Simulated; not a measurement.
```xyz
13
charge 0, multiplicity 1
C    -0.4351    1.9293   -0.5024
C    -0.5929    0.4815   -0.9424
In    0.3009   -0.9362    0.4095
N     0.1918   -2.9469    0.3207
S     1.4314   -0.1968    2.3958
H    -0.9039    2.6160   -1.2145
H     0.6160    2.2180   -0.4208
H    -0.8958    2.1112    0.4720
H    -1.6473    0.2072   -1.0337
H    -0.1442    0.3152   -1.9252
H     0.8289   -3.4967    0.8766
H     0.0251   -3.4047   -0.5619
H     1.2254    1.1029    2.1263
```

Describe the molecule in this file.

It has 13 atoms: 2 carbon, 8 hydrogen, 1 indium, 1 nitrogen and 1 sulfur (C2H8InNS). SMILES: `C[CH2][In]([NH2])[SH]`. Coordination, clear cases only: 2 C tetrahedral; 1 In trigonal planar; 1 S bent.

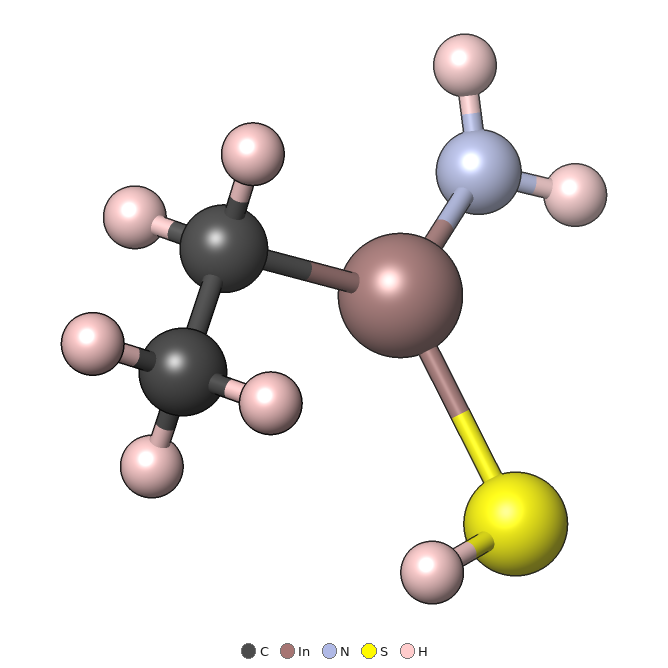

Simulated data, not a measurement (program: the program).
